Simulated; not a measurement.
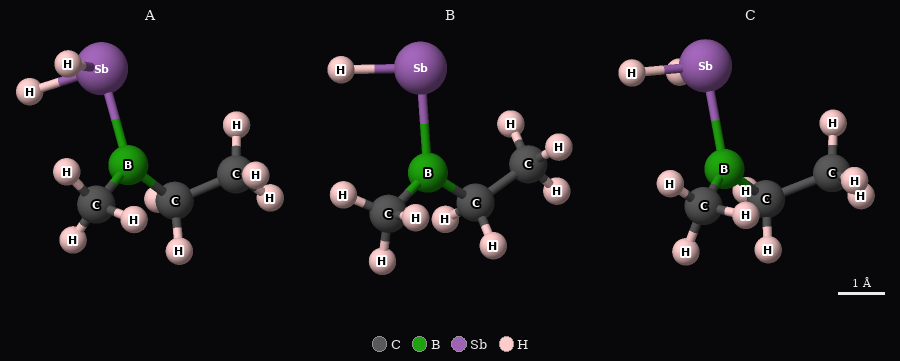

3 geometries from one relaxation of C$_{3}$H$_{10}$BSb, in shuffled order. A ball-and-stick model, seen from a free direction.

The run was meant to prepare an end point of a later path (inversion) calculation, from a guessed geometry; whether the relaxed structure still is that end point isn't judged here.

Computed with RKS BLYP-D4/def2-SVP. Set-up: no spin polarisation; force threshold 0.015 eV/Å; at most 40 steps.

Put them in the order of the run, from the start to the converged end.

Answer. A, C, B. They are steps 0, 11, 39, at +85.7 kJ/mol, +5.48 kJ/mol relative to the last. An H atom moves most after the best rigid fit: 2.12 Å. By element the largest moves are H 2.12 Å, Sb 0.98 Å, C 0.46 Å, B 0.35 Å. Near-neighbour distances that change, for instance: C–H 0.985 → 1.112 Å, C–C 1.463 → 1.542 Å, B–Sb 2.227 → 2.301 Å, C–H 1.152 → 1.119 Å. Among the angles between lasting bonds that change: C–C–B 110.8° → 120.5°, B–C–H 107.2° → 115.8°, B–C–H 110.0° → 102.0°. Among other motions, groups turn about B–Sb by about 60°, B–C by about 40°, B–C by about 35°. After 32 accepted moves (39 points after the start) the energy has fallen by 85.7 kJ/mol. The largest force component goes from 7.6 to 0.013 eV/Å. The line search rejected the trial steps at points 3, 12, 19, 20, 23, 27, 34 of the run, counted from 0.

Timing: the BLYP-D4/def2-SVP relaxation behind this (15 atoms in its input) took 1.7 min on 2 threads of Arm Neoverse V2, with a peak memory of 0.18 GiB. The command was `dft run input.yaml --threads 2 --pin off --max-ram 3072MiB --backend cpu --events-out ev --progress --plain --runs-dir out`. The host was shared with other jobs. The program was a development build.
